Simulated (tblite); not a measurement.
# SnGe₅: single-point calculation

SnGe₅ (6 atoms in the cell), computed with GFN2-xTB tight binding on a periodic cluster of cells at the zone centre (tblite 0.8.0).

The structure was built on a prototype by a generator. The run did not end well. The geometry comes from this level: r2SCAN.

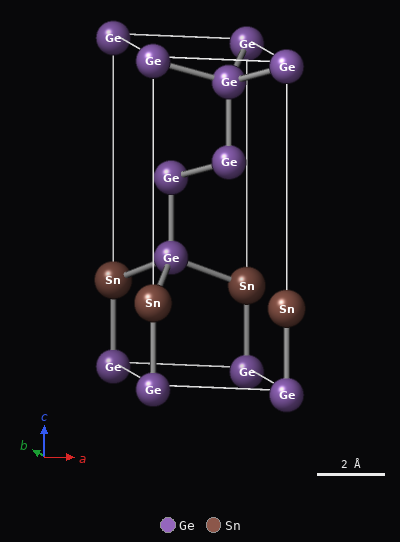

Fig. 1: The structure as given in the input (ball-and-stick view of the cell of the calculation, seen slightly off an axis). An atom can appear more than once, as a periodic image.

## The input
```python
import json
from ase import Atoms
from ase.build import make_supercell
from ase.units import Bohr, GPa, Hartree
from tblite.interface import Calculator

atoms = Atoms(['Ge', 'Ge', 'Ge', 'Ge', 'Ge', 'Sn'],
              cell=[[4.13925489, 0.0, 0.0], [-2.06962745, 3.58469989, 0.0], [0.0, 0.0, 10.07271899]],
              scaled_positions=[[0.0, 0.0, -0.01366092], [0.666666667, 0.333333333, 0.666004034], [0.333333333, 0.666666667, 0.347103519], [0.666666667, 0.333333333, 0.910567772], [0.333333333, 0.666666667, 0.590553268], [0.0, 0.0, 0.249432327]],
              pbc=True)
cluster = make_supercell(atoms, [[3, 0, 0], [0, 3, 0], [0, 0, 1]])
calc = Calculator('GFN2-xTB', cluster.numbers, cluster.positions / Bohr, lattice=cluster.cell[:] / Bohr, periodic=cluster.pbc)
calc.set('temperature', 0.02 / Hartree)
calc.set('max-iter', 150)
res = calc.singlepoint()
levels = res.get('orbital-energies') * Hartree
nv = round(res.get('orbital-occupations').sum() / 2)
cells = len(cluster) // len(atoms)
out = {'energy_per_cell': res.get('energy') * Hartree / cells, 'homo': levels[nv - 1], 'lumo': levels[nv],
       'stress': (-res.get('virial') * Hartree / cluster.get_volume() / GPa).tolist(), 'charges': res.get('charges')[:len(atoms)].tolist(), 'electrons': 2 * nv / cells}
json.dump(out, open('results.json', 'w'))
for key, value in out.items():
    print(key, value)
```

Hardware: 1 thread of Arm Neoverse V1, 24 GiB of memory available, shared host.

Command:
```bash
python run.py
```

## Output
```
------------------------------------------------------------
  cycle        total energy    energy error   density error
------------------------------------------------------------
      1     -102.7045380408  -1.0296661E+02   5.0647508E-01
      2      160.5268480011   2.6323139E+02   1.8777192E+00
      3     -40.36834815326  -2.0089520E+02   1.2972797E+00
      4     -60.65398634108  -2.0285638E+01   1.3109705E+00
      5     -54.15470961647   6.4992767E+00   1.4247119E+00
      6     -44.49133207730   9.6633775E+00   1.3342844E+00
      7     -30.40646747530   1.4084865E+01   1.3953192E+00
      8     -36.38776242113  -5.9812949E+00   1.3304760E+00
      9     -18.90576026744   1.7482002E+01   1.5145213E+00
     10     -24.59598679920  -5.6902265E+00   1.5506961E+00
     11     -63.02805684131  -3.8432070E+01   1.1652302E+00
     12     -95.10339787314  -3.2075341E+01   5.5925653E-01
     13     -105.6513849429  -1.0547987E+01   2.4399590E-01
     14     -105.4994990139   1.5188593E-01   2.4363105E-01
     15     -105.5308027971  -3.1303783E-02   2.5153085E-01
     16     -105.8645059562  -3.3370316E-01   2.7365641E-01
     17     -104.1094530735   1.7550529E+00   2.3477515E-01
     18     -104.3583349421  -2.4888187E-01   2.1946363E-01
     19     -106.0812960522  -1.7229611E+00   1.1187917E-01
     20     -105.9043942335   1.7690182E-01   1.1767785E-01
     21     -105.7538005967   1.5059364E-01   1.2708061E-01
     22     -105.8723518684  -1.1855127E-01   1.2243559E-01
     23     -106.2463337204  -3.7398185E-01   1.0626788E-01
     24     -106.2462458230   8.7897343E-05   1.0435916E-01
     25     -106.1374493791   1.0879644E-01   1.0927634E-01
     26     -106.0662130302   7.1236349E-02   1.1542325E-01
     27     -106.0666557424  -4.4271220E-04   1.1535724E-01
     28     -106.2217139480  -1.5505821E-01   1.0752963E-01
     29     -106.3244585017  -1.0274455E-01   1.0551721E-01
     30     -106.0640215068   2.6043699E-01   1.0870546E-01
     31     -106.0385464384   2.5475068E-02   1.0929305E-01
     32     -104.2777687425   1.7607777E+00   1.3935583E-01
     33     -104.4058685944  -1.2809985E-01   1.3137312E-01
     34     -104.4230684989  -1.7199904E-02   1.3166902E-01
     35     -104.0991094545   3.2395904E-01   1.4005194E-01
     36     -104.0685694790   3.0539975E-02   1.5060058E-01
     37     -104.2216400938  -1.5307061E-01   1.6156343E-01
     38     -103.8683076361   3.5333246E-01   1.8411790E-01
     39     -102.8319525109   1.0363551E+00   2.5149587E-01
     40     -102.5723305492   2.5962196E-01   2.7674496E-01
     41     -102.5856717698  -1.3341221E-02   2.9096509E-01
     42     -102.8440031050  -2.5833134E-01   3.1053739E-01
     43     -102.9602942037  -1.1629110E-01   3.0928198E-01
     44     -103.5005222114  -5.4022801E-01   2.6764419E-01
     45     -103.9655784498  -4.6505624E-01   2.3327817E-01
     46     -104.3624067162  -3.9682827E-01   2.1025452E-01
     47     -104.3656268601  -3.2201438E-03   2.1230906E-01
     48     -104.3500485509   1.5578309E-02   2.1384494E-01
     49     -104.3584880198  -8.4394690E-03   2.1341369E-01
     50     -104.3176216469   4.0866373E-02   2.1569560E-01
     51     -104.4917928163  -1.7417117E-01   2.0539112E-01
     52     -104.5586248291  -6.6832013E-02   2.0279671E-01
     53     -104.5738259018  -1.5201073E-02   2.0233503E-01
     54     -104.4057130029   1.6811290E-01   2.0872661E-01
     55     -104.3571515355   4.8561467E-02   2.1526841E-01
     56     -104.3975528456  -4.0401310E-02   2.1433072E-01
     57     -104.4746832751  -7.7130430E-02   2.1195752E-01
     58     -104.9536056531  -4.7892238E-01   1.9491045E-01
     59     -105.8494696710  -8.9586402E-01   1.6044610E-01
     60     -106.2038339778  -3.5436431E-01   1.4227475E-01
     61     -106.3566786884  -1.5284471E-01   1.3210642E-01
     62     -106.4119823615  -5.5303673E-02   1.2926513E-01
     63     -106.4378448318  -2.5862470E-02   1.2830018E-01
     64     -106.5240626981  -8.6217866E-02   1.2258099E-01
     65     -106.6259836677  -1.0192097E-01   1.1752262E-01
     66     -106.9959910364  -3.7000737E-01   1.0223826E-01
     67     -107.0806479989  -8.4656963E-02   9.8958691E-02
     68     -107.2584113217  -1.7776332E-01   9.2023272E-02
     69     -107.3613671719  -1.0295585E-01   8.7149463E-02
     70     -107.5285951696  -1.6722800E-01   7.5538051E-02
     71     -107.5252118820   3.3832876E-03   7.2883145E-02
     72     -107.4992702517   2.5941630E-02   7.0254740E-02
     73     -107.5619996515  -6.2729400E-02   6.0144228E-02
     74     -107.5870674969  -2.5067845E-02   5.7421979E-02
     75     -107.5789711717   8.0963251E-03   6.5987797E-02
     76     -107.5888488348  -9.8776631E-03   6.5650862E-02
     77     -107.6155749986  -2.6726164E-02   6.3770382E-02
     78     -107.7296801127  -1.1410511E-01   5.9432203E-02
     79     -107.7386301823  -8.9500696E-03   5.8087034E-02
     80     -107.7490846103  -1.0454428E-02   5.5042523E-02
     81     -107.7979795641  -4.8894954E-02   4.6351507E-02
     82     -107.8190297787  -2.1050215E-02   4.0716532E-02
     83     -107.8230416729  -4.0118942E-03   3.3532365E-02
     84     -107.8330197144  -9.9780415E-03   3.0726228E-02
     85     -107.8478203359  -1.4800621E-02   2.7939765E-02
     86     -107.8454365484   2.3837875E-03   2.8699900E-02
     87     -107.8452389161   1.9763228E-04   2.8996118E-02
     88     -107.8458281537  -5.8923761E-04   2.8945416E-02
     89     -107.8514929664  -5.6648127E-03   2.8277861E-02
     90     -107.8618234115  -1.0330445E-02   2.6285992E-02
     91     -107.8628207375  -9.9732604E-04   2.4616947E-02
     92     -107.8622678113   5.5292627E-04   2.5658873E-02
     93     -107.8624173150  -1.4950376E-04   2.7403492E-02
     94     -107.8643561297  -1.9388147E-03   2.5554333E-02
     95     -107.8675604405  -3.2043107E-03   2.1976853E-02
     96     -107.8691116353  -1.5511948E-03   2.0517064E-02
     97     -107.8696486040  -5.3696875E-04   2.0273003E-02
     98     -107.8689616471   6.8695692E-04   2.0418983E-02
     99     -107.8717278397  -2.7661926E-03   1.9593322E-02
    100     -107.8783761502  -6.6483105E-03   1.7353442E-02
    101     -107.8801850148  -1.8088646E-03   1.6356007E-02
    102     -107.8826004796  -2.4154648E-03   1.5425299E-02
    103     -107.8874530484  -4.8525688E-03   1.2967257E-02
    104     -107.8877598296  -3.0678116E-04   1.0936973E-02
    105     -107.8879123532  -1.5252360E-04   9.7005271E-03
    106     -107.8876674248   2.4492832E-04   9.8512429E-03
    107     -107.8877441181  -7.6693252E-05   9.7074112E-03
    108     -107.8874726721   2.7144595E-04   9.4205573E-03
    109     -107.8875229367  -5.0264546E-05   9.3569334E-03
    110     -107.8875345151  -1.1578392E-05   9.3410841E-03
    111     -107.8876919705  -1.5745544E-04   9.6703626E-03
    112     -107.8879240975  -2.3212695E-04   9.4936619E-03
    113     -107.8881773253  -2.5322784E-04   9.2605524E-03
    114     -107.8880397530   1.3757229E-04   8.5938454E-03
    115     -107.8879978497   4.1903332E-05   8.5655239E-03
    116     -107.8882689514  -2.7110165E-04   8.4297245E-03
    117     -107.8881816121   8.7339218E-05   8.4167844E-03
    118     -107.8876030684   5.7854376E-04   8.4572199E-03
    119     -107.8860293483   1.5737200E-03   9.2260165E-03
    120     -107.8858476510   1.8169733E-04   9.1899326E-03
    121     -107.8865376042  -6.8995324E-04   8.7538461E-03
    122     -107.8903810555  -3.8434513E-03   5.8203225E-03
    123     -107.8904023298  -2.1274280E-05   5.7896556E-03
    124     -107.8900900575   3.1227234E-04   6.3777170E-03
    125     -107.8900993890  -9.3314927E-06   6.3867257E-03
    126     -107.8901525126  -5.3123653E-05   6.3384940E-03
    127     -107.8906934024  -5.4088974E-04   5.5197113E-03
    128     -107.8912124854  -5.1908302E-04   4.7104971E-03
    129     -107.8914110754  -1.9859005E-04   4.3269124E-03
    130     -107.8914896776  -7.8602133E-05   3.8456917E-03
    131     -107.8916213715  -1.3169396E-04   3.4193323E-03
    132     -107.8917589729  -1.3760138E-04   2.7900079E-03
    133     -107.8916507655   1.0820745E-04   3.3498099E-03
    134     -107.8917513652  -1.0059974E-04   3.6126411E-03
    135     -107.8919660681  -2.1470289E-04   3.4799581E-03
    136     -107.8919685227  -2.4545557E-06   3.4819942E-03
    137     -107.8919278666   4.0656106E-05   3.8126590E-03
    138     -107.8920985154  -1.7064883E-04   3.3178504E-03
    139     -107.8922849294  -1.8641406E-04   2.6697390E-03
    140     -107.8923051946  -2.0265143E-05   2.5125415E-03
    141     -107.8923093870  -4.1924288E-06   2.6240515E-03
    142     -107.8923671238  -5.7736794E-05   2.4678962E-03
    143     -107.8924109802  -4.3856376E-05   2.1351600E-03
    144     -107.8924646137  -5.3633495E-05   9.4808421E-04
    145     -107.8924577499   6.8637534E-06   9.8639229E-04
    146     -107.8924569376   8.1233293E-07   1.0039383E-03
    147     -107.8924534984   3.4391953E-06   9.5569597E-04
    148     -107.8924223159   3.1182542E-05   1.2167564E-03
    149     -107.8924570128  -3.4696962E-05   1.2212785E-03
    150     -107.8924580191  -1.0062877E-06   8.9855873E-04
------------------------------------------------------------

 total:                                  13.551 sec
tblite.exceptions.TBLiteRuntimeError: SCF not converged in 150 cycles
```

## Outcome

| quantity | value |
| --- | --- |
| outcome | not converged |
| space group (tolerance 0.01 Å) | P3m1 (156) |
| wall time | 14 s |
| peak memory | 0.12 GiB |

## What went wrong

The run did not converge. Its last values are not results.
